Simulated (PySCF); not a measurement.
C7H8Cl2O

Input file:

```
{"job": {"xc": "PBE0", "basis": "pcSseg-1", "kind": "nmr", "pop": true}, "charge": 0, "multiplicity": 1}
O      2.601421     0.018994    -1.695580
C      2.461626     0.395773    -0.570681
C      1.428389    -0.130474     0.394601
C      0.395921    -1.089407    -0.221567
Cl     0.240488    -2.637103     0.634299
C     -0.696574    -0.080621     0.081802
C     -1.855205     0.271919    -0.796112
C     -2.092964    -0.356762     0.541482
C      0.295867     0.869269     0.726012
Cl     0.453630     2.453430    -0.077374
H      3.098668     1.185606    -0.132353
H      1.937469    -0.513964     1.280807
H      0.567967    -1.314240    -1.275267
H     -2.008680    -0.324656    -1.682101
H     -2.083318     1.319029    -0.923545
H     -2.407500    -1.388303     0.581473
H     -2.488179     0.257096     1.336375
H      0.142216     1.070730     1.786072
```

Launched as:

```sh
OMP_NUM_THREADS=1 python ens_run.py task.json out
```

Geometry: GFN2-xTB.

These are results of PBE0/pcSseg-1, SCF density, gas phase, non-relativistic in PySCF, not measurements.

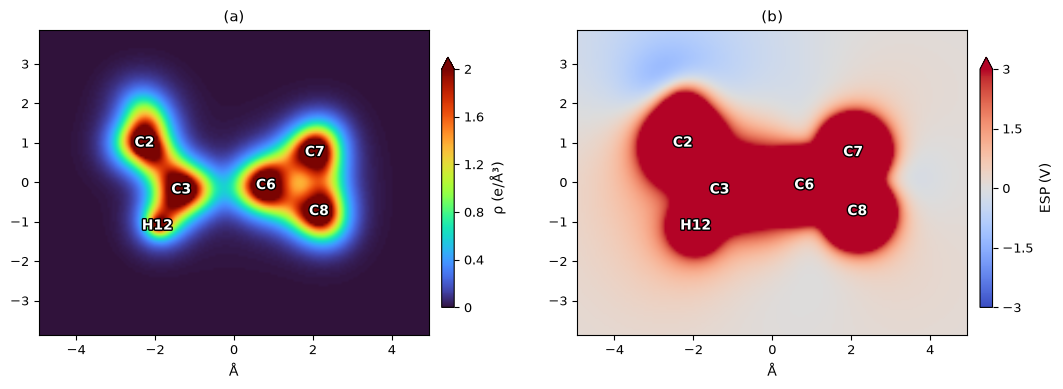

Figure 1. (a) electron density; (b) molecular electrostatic potential on the plane of atoms C6, C7 and C8.

Describe what can be read from this map.

The plane passes through C and H nuclei.
C–C (1.50 Å): ρ at the midpoint is about 1.6 e/Å³.
C–H (1.09 Å): ρ is about 2 e/Å³ halfway.
C–C (1.51 Å): the density is about 1.7 e/Å³ at the midpoint.
In this plane, outside the dense part of the molecule, the potential is most negative (−1.2 V) near O1, which lies off the plane.

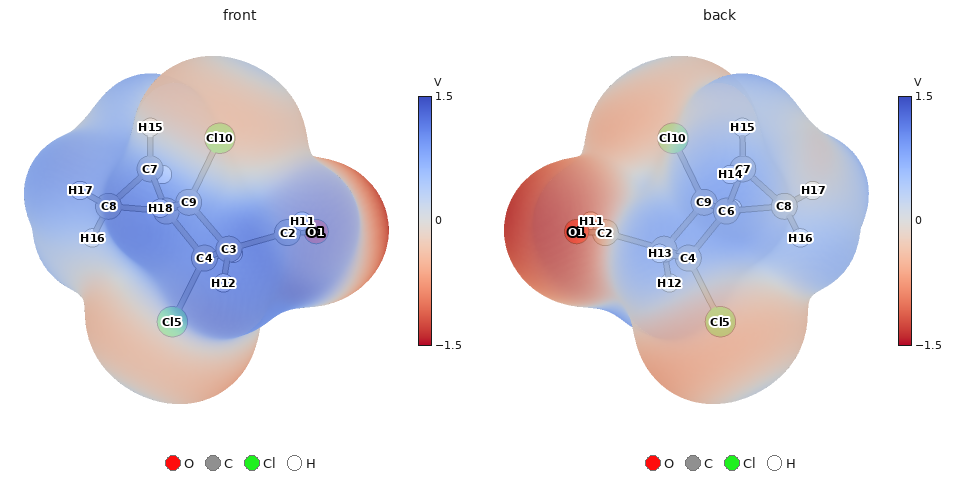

Figure 2. The molecular electrostatic potential painted on the density surface at 0.001 e/bohr³, seen from the front and from behind; the colour scale runs from red (negative) to blue (positive).

Where is the surface potential most negative and most positive?

The most negative region (about −1.3 V) lies over O1, the most positive (about +1.1 V) over the C and H atoms. O1 is a likely acceptor of a hydrogen bond.

How polar is the molecule by this calculation?

Its dipole moment is 2.54 D.

The PBE0/pcSseg-1 NMR shielding run behind this (18 atoms in its input) needed 51 s of wall time on one thread of AMD EPYC 7B13, with a peak memory of 1.1 GiB. The host was shared with other jobs.
